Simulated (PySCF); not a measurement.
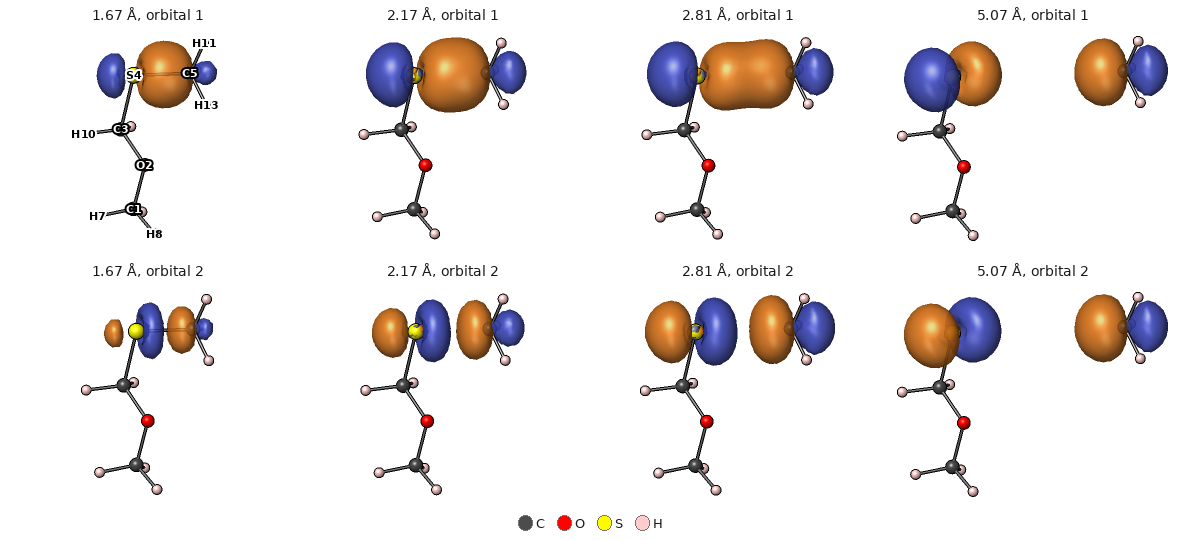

C3H8OS, SMILES `COCSC`. Rigid stretch of the S4–C5 bond. The two CASSCF(2,2) natural orbitals nearest half filling (orbital 1 the more occupied).

Computed with PySCF, 6-31+G* basis, geometry: GFN2-xTB. No frequency check shows the geometry to be a minimum. GFN2-xTB bond lengths at metals and heavier atoms can be off by up to 0.1 Å and shapes distorted, which carries into these values.

Input script:

```python
import numpy as np
from pyscf import gto, scf, mcscf

mol = gto.M(atom='''
C      2.52231    -0.25889    -0.02387
O      1.15504    -0.27901    -0.34587
C      0.39871     0.60550     0.42669
S     -1.30104     0.62365    -0.18818
C     -1.72113    -1.11155     0.13508
H      2.68747    -0.55027     1.02098
H      2.95283     0.73638    -0.18595
H      3.00305    -0.97744    -0.68394
H      0.39145     0.30695     1.48647
H      0.76726     1.63685     0.34499
H     -2.71293    -1.27773    -0.27034
H     -1.71803    -1.29132     1.20674
H     -0.99418    -1.74015    -0.36863
''', basis='6-31+g*', charge=0, spin=0, verbose=4)
# stretch the bond between atoms 4 and 5, from long to short, fragments rigid
a, b, move = 3, 4, [4, 10, 11, 12]
xyz = mol.atom_coords(unit='Angstrom')
u = xyz[b] - xyz[a]
r0 = np.linalg.norm(u)
rows, last, dm_u = [], None, None
for r in [5.07, 3.98, 3.26, 2.81, 2.44, 2.17, 1.99, 1.81, 1.67]:
    new = xyz.copy()
    new[move] += u / r0 * (r - r0)
    m = mol.set_geom_(new, unit='Angstrom', inplace=False)
    rhf = scf.RHF(m).density_fit(auxbasis='def2-universal-jkfit').run()
    uhf = scf.UHF(m).density_fit(auxbasis='def2-universal-jkfit').newton()
    if dm_u is None:
        c = rhf.mo_coeff
        h = m.nelectron // 2 - 1
        ca, cb = c.copy(), c.copy()
        ca[:, h], cb[:, h] = (c[:, h] + c[:, h + 1]) / 2**.5, (c[:, h] - c[:, h + 1]) / 2**.5
        dm_u = np.array([x[:, :h + 1] @ x[:, :h + 1].T for x in (ca, cb)])
    uhf.kernel(dm0=dm_u)
    for _ in range(3):
        c, _, stable, _ = uhf.stability(return_status=True)
        if stable:
            break
        uhf.kernel(c, uhf.mo_occ)
    dm_u = uhf.make_rdm1()
    mc = mcscf.CASSCF(rhf, 2, 2)
    mc.natorb = True
    mc.fix_spin_(ss=0)
    guess = mcscf.addons.make_natural_orbitals(uhf)[1] if last is None else mcscf.project_init_guess(mc, last.mo_coeff, last.mol)
    mc.kernel(guess)
    last = mc
    act = slice(mc.ncore, mc.ncore + mc.ncas)
    print('r %.3f  RHF %.6f  UHF %.6f  <S^2> %.3f  CASSCF %.6f  occupations' % (r, rhf.e_tot, uhf.e_tot, uhf.spin_square()[0], mc.e_tot), mc.mo_occ[act].round(4))
    rows.append((new, rhf.e_tot, uhf.e_tot, uhf.spin_square()[0], mc.e_tot, mc.mo_occ[act], mc.mo_coeff[:, act], dm_u[0] - dm_u[1], rhf.converged and uhf.converged and mc.converged))
    np.savez('result.npz', **{k: [row[i] for row in rows] for i, k in enumerate('xyz rhf uhf s2 cas occ c spin ok'.split())})
```

Command:

```sh
OMP_NUM_THREADS=1 python input.py
```

The run took 11 min on 1 thread of Arm Neoverse V1, on a shared host, peak memory 0.31 GiB.

How do the occupations change along the stretch?

Answer. 1.67 Å: 1.99 and 0.01; 2.17 Å: 1.93 and 0.07; 2.81 Å: 1.69 and 0.31; 5.07 Å: 1.03 and 0.97. At the longest distance computed (5.07 Å) they are 1.03 and 0.97, and the effective number of unpaired electrons is 2.0.

Where does the UHF solution part from RHF?

Answer. Between 2.17 Å (⟨S²⟩ = 0, the two coincide) and 2.44 Å (⟨S²⟩ = 0.46); at 5.07 Å ⟨S²⟩ is 1.02 and UHF lies 4.7 eV below RHF.

How much energy does the stretch cost?

Answer. By CASSCF, 2.8 eV from the lowest point of the scan (1.81 Å) to 5.07 Å; RHF gives 7.0 eV from its own lowest point. The fragments aren't relaxed and dynamic correlation is missing, so this isn't a bond dissociation energy.
